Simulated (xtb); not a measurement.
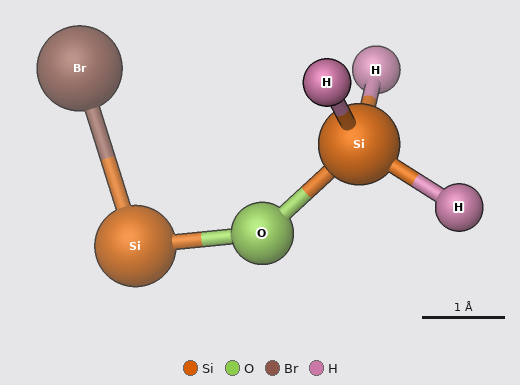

The structure (ball-and-stick view, seen at a tilt). Bond lengths as drawn: Br–Si 2.29 Å, H–Si 1.48 Å and O–Si 1.63 to 1.66 Å.

**Polarizability calculation, with input and output: Si2H3BrO**

The run: polarizability calculation of Si2H3BrO. Method and program: PTB (xtb 6.7.1 later snapshot).

The geometry comes from this level: PBE0-D4/def2-TZVP.

The input (geom.xyz):
```
7
start
Si     0.23720     0.90210     0.02810
O      0.76930    -0.61980     0.43690
Si     0.39860    -2.20270     0.38960
Br    -1.64230    -2.17320    -0.65450
H      0.04350     0.98290    -1.43860
H     -1.03290     1.18880     0.73520
H      1.28780     1.85390     0.45760
```

Machine: 1 thread of Arm Neoverse V2, 24 GiB of memory available, shared host.

Launch command:
```bash
xtb geom.xyz --alpha --ptb --parallel 1 | tee geom.out
```

Log:
```
* xtb version 6.7.1
   ID    Z sym.   atoms
    1   14 Si     1, 3
    2    8 O      2
    3   35 Br     4
    4    1 H      5-7

           -------------------------------------------------
          |                Calculation Setup                |
           -------------------------------------------------

          program call               : xtb geom.xyz --alpha --ptb --parallel 1
          coordinate file            : geom.xyz
          omp threads                :                     1

           -------------------------------------------------
          |                      P T B                      |
           -------------------------------------------------

                              @@@ @

          ...................................................
          :                      SETUP                      :
          :.................................................:
          :  # atomic orbitals                  67          :
          :  # shells                           29          :
          :  # electrons                        24          :
          :  # open shells                       0          :
          :  max. iterations                     2          :
          :  Hamiltonian                       PTB          :
          :  PC potential                    false          :
          :  electronic temp.          300.0000000     K    :
          :  -> integral cutoff          0.2500000E+02      :
          :  verbosity level                     2          :
          ...................................................

          --- Calculation progress: ---
              1st iteration...
              2nd iteration...
          --- Two-step SCF done. ---

           -------------------------------------------------
          |                Property Printout                |
           -------------------------------------------------

    * Orbital Energies and Occupations

         #    Occupation            Energy/Eh            Energy/eV
      -------------------------------------------------------------
         1        2.0000           -1.2291922             -33.4480
         2        2.0000           -0.9364423             -25.4819
         3        2.0000           -0.7724204             -21.0186
         4        2.0000           -0.6641361             -18.0721
         5        2.0000           -0.5559808             -15.1290
         6        2.0000           -0.5518830             -15.0175
         7        2.0000           -0.5086365             -13.8407
         8        2.0000           -0.4105947             -11.1729
         9        2.0000           -0.3963851             -10.7862
        10        2.0000           -0.3882985             -10.5661
        11        2.0000           -0.3858217             -10.4987
        12        2.0000           -0.3612933              -9.8313 (HOMO)
        13                          0.0392395               1.0678 (LUMO)
        14                          0.1063997               2.8953
        15                          0.1608741               4.3776
        16                          0.2032832               5.5316
        17                          0.2530044               6.8846
        18                          0.2536784               6.9029
        19                          0.2633180               7.1652
        20                          0.2755722               7.4987
        21                          0.2866256               7.7995
        22                          0.2982009               8.1145
        23                          0.3257374               8.8638
       ...                                ...                  ...
        67                        122.6415960            3337.2477
      -------------------------------------------------------------
                  HL-Gap            0.4005329 Eh           10.8991 eV
             Fermi-level            0.0000000 Eh            0.0000 eV

    * Atomic partial charges (q)     Shell populations (p)
    ------------------------------------------------------------------------------------
      #  sym   q                     1          2          3          4          5
    ------------------------------------------------------------------------------------
      1  Si    0.51455               0.62672    0.19482    1.73095    0.49193    0.44103
      2  O    -0.61311               1.16285    0.41420    3.49696    1.50990    0.02920
      3  Si    0.55663               1.00315    0.40877    1.30673    0.35317    0.37156
      4  Br   -0.21259               1.45188    0.44129    4.02654    1.24165    0.05122
      5  H    -0.08597               0.78194    0.24485    0.05918
      6  H    -0.08549               0.78179    0.24454    0.05916
      7  H    -0.07403               0.77558    0.24041    0.05804
    ------------------------------------------------------------------------------------
      total:   0.00000

Wiberg/Mayer (AO) data.
largest (>0.10) Wiberg bond orders for each atom

 ---------------------------------------------------------------------------
     #   Z sym  total        # sym  WBO       # sym  WBO       # sym  WBO
 ---------------------------------------------------------------------------
     1  14      3.829 --     7      0.955     6      0.949     5      0.948
                             2      0.916
     2   8      2.226 --     3      1.152     1      0.916
     3  14      2.281 --     2      1.152     4      1.037
     4  35      1.130 --     3      1.037
     5   1      1.044 --     1      0.948
     6   1      1.044 --     1      0.949
     7   1      1.028 --     1      0.955
 ---------------------------------------------------------------------------

Topologies differ in total number of bonds
Writing topology from bond orders to xtbtopo.mol

 --------------------------------------
    Molecular dipole moment (a.u.)
    X        Y        Z
 --------------------------------------
    0.0547   0.2382   0.0021
 --------------------------------------
    Total dipole moment (a.u. / Debye):
    0.2445   0.6213

 --------------------------------------
    Molecular quadrupole tensor: (a.u.)
         X         Y         Z
    X   -1.0266
    Y   -1.9318   -1.2019
    Z   -5.2789   -0.1089    2.2285

 --------------------------------------
    Numerical polarizability tensor: (a.u.)
         X         Y         Z
    X   72.0005    6.4795   10.2209
    Y    6.4795   68.8126    1.6894
    Z   10.2209    1.6894   55.8772
 --------------------------------------
    Total isotropic dipole polarizability (a.u. / Å³):
   65.5634   9.7155

------------------------------------------------------------------------
------------------------------------------------------------------------
 total:
 *  cpu-time:     0 d,  0 h,  0 min,  0.018 sec
 * ratio c/w:     1.000 speedup
 SCF:
 *  cpu-time:     0 d,  0 h,  0 min,  0.017 sec
 * ratio c/w:     1.000 speedup
```

Standard error:
```
normal termination of xtb
```

Key numbers:

| quantity | value |
| --- | --- |
| outcome | converged |
| electrons treated | 24 |
| HOMO | −9.83 eV |
| LUMO | 1.07 eV |
| dipole moment | 0.62 D |
| peak memory | 0.073 GiB |
